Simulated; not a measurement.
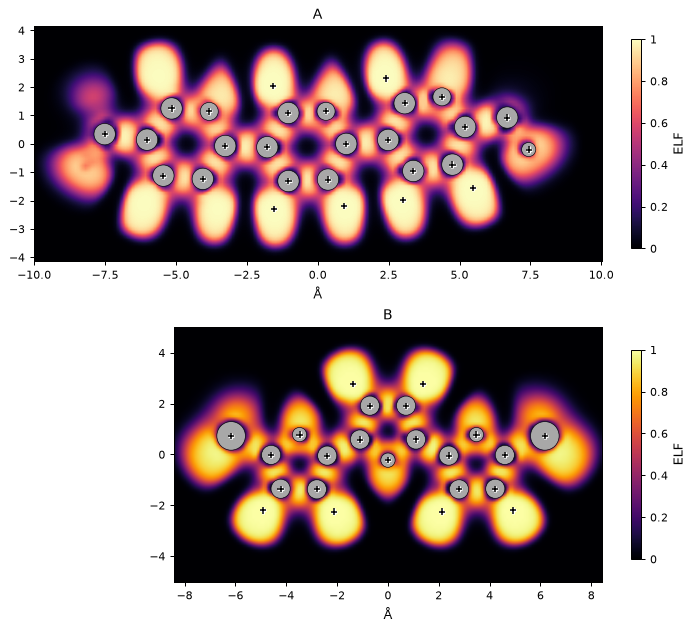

The electron localisation function of 2 systems, each on a plane through atoms (crosses mark nuclei in the plane; grey discs cover the cores).

Method: RKS PBE0-D4/def2-TZVP.

System 1: C12H8O3S2 (SMILES Sc1ccc(-c2ccc(-c3ccc(S)o3)o2)o1), the plane of atoms C8, C7 and H21. Geometry: PBE-D4/def2-SVP.

```csv
atom,x (Å),y (Å),z (Å)
S,6.2076,0.1236,-0.1425
C,4.5554,-0.2455,-0.5842
C,4.0278,-0.8147,-1.7291
C,2.6082,-0.7286,-1.6104
C,2.3596,-0.1213,-0.3879
C,1.1559,0.2140,0.3168
C,0.9241,0.8009,1.5537
C,-0.4884,0.8852,1.6990
C,-1.0337,0.3450,0.5419
C,-2.3861,0.1634,0.0988
C,-2.9453,-0.3856,-1.0464
C,-4.3595,-0.3044,-0.8749
C,-4.5758,0.2961,0.3524
S,-6.0496,0.8410,1.1214
O,-3.3719,0.5949,0.9446
O,-0.0345,-0.0676,-0.2997
O,3.5399,0.1905,0.2321
H,6.2131,-0.5398,1.0544
H,4.6075,-1.2509,-2.5493
H,1.8506,-1.0812,-2.3172
H,1.6952,1.1279,2.2583
H,-1.0564,1.2924,2.5412
H,-2.3922,-0.8070,-1.8917
H,-5.1397,-0.6524,-1.5599
H,-5.9117,0.1242,2.2788
```

System 2: C17H9F6N3 (SMILES FC(F)(F)c1ccc(-c2ccc(-c3ccc(C(F)(F)F)nc3)nc2)nc1), the plane of atoms C8, C9 and C10. Geometry: PBE-D4/def2-SVP.

```yaml
atoms:
  - { symbol: F, position_ang: [7.6612, -0.3720, -1.1241] }
  - { symbol: C, position_ang: [7.0412, -0.2424, 0.0731] }
  - { symbol: F, position_ang: [7.4324, -1.2882, 0.8422] }
  - { symbol: F, position_ang: [7.5076, 0.8828, 0.6623] }
  - { symbol: C, position_ang: [5.5414, -0.2058, -0.0796] }
  - { symbol: C, position_ang: [4.9038, -0.8186, -1.1687] }
  - { symbol: C, position_ang: [3.5091, -0.7960, -1.2334] }
  - { symbol: C, position_ang: [2.7777, -0.1583, -0.2043] }
  - { symbol: C, position_ang: [1.2966, -0.0995, -0.2030] }
  - { symbol: C, position_ang: [0.4964, -0.5236, -1.2830] }
  - { symbol: C, position_ang: [-0.8935, -0.4380, -1.1918] }
  - { symbol: C, position_ang: [-1.4806, 0.0737, -0.0125] }
  - { symbol: C, position_ang: [-2.9499, 0.1901, 0.1628] }
  - { symbol: C, position_ang: [-3.8843, -0.2115, -0.8123] }
  - { symbol: C, position_ang: [-5.2529, -0.0676, -0.5608] }
  - { symbol: C, position_ang: [-5.6419, 0.4787, 0.6715] }
  - { symbol: C, position_ang: [-7.1101, 0.6641, 1.0256] }
  - { symbol: F, position_ang: [-7.4423, -0.0535, 2.1190] }
  - { symbol: F, position_ang: [-7.9155, 0.2609, 0.0097] }
  - { symbol: F, position_ang: [-7.3918, 1.9581, 1.2811] }
  - { symbol: N, position_ang: [-4.7756, 0.8696, 1.6175] }
  - { symbol: C, position_ang: [-3.4722, 0.7284, 1.3671] }
  - { symbol: N, position_ang: [-0.7164, 0.4867, 1.0239] }
  - { symbol: C, position_ang: [0.6093, 0.4054, 0.9290] }
  - { symbol: N, position_ang: [3.4031, 0.4300, 0.8409] }
  - { symbol: C, position_ang: [4.7343, 0.4070, 0.8986] }
  - { symbol: H, position_ang: [5.4973, -1.3033, -1.9574] }
  - { symbol: H, position_ang: [2.9969, -1.2793, -2.0765] }
  - { symbol: H, position_ang: [0.9492, -0.9130, -2.2066] }
  - { symbol: H, position_ang: [-1.5121, -0.7645, -2.0390] }
  - { symbol: H, position_ang: [-3.5570, -0.6395, -1.7711] }
  - { symbol: H, position_ang: [-6.0055, -0.3718, -1.3003] }
  - { symbol: H, position_ang: [-2.7624, 1.0501, 2.1464] }
  - { symbol: H, position_ang: [1.2042, 0.7525, 1.7898] }
  - { symbol: H, position_ang: [5.2023, 0.9083, 1.7639] }
```

Which map belongs to which system?

Panel A is system 2, C17H9F6N3: the plane holds C, F, N and H. C–N (1.33 Å): the ELF peaks at about 0.90 between the atoms, as expected for localised, covalent bonding. Panel B is system 1, C12H8O3S2: the plane holds S, C, O and H. C–O (1.37 Å): the ELF peaks at about 0.90 between the atoms: a shared but strongly polarised pair.

Of two timed runs behind this (PBE0-D4/def2-TZVP single point; inputs of 25 to 35 atoms), the shorter needed 11 s of wall time and the longer 12 s, on one NVIDIA H100 GPU, with 2 threads of AMD EPYC 7R13. Launch command: `dft run in.yaml --threads 2 --pin off --events-out ev --progress --plain --max-ram 32768MiB --backend cuda --devices 0, --max-vram 18GiB`. The hosts and some GPUs were shared, so the times are rough. The program was a development build.
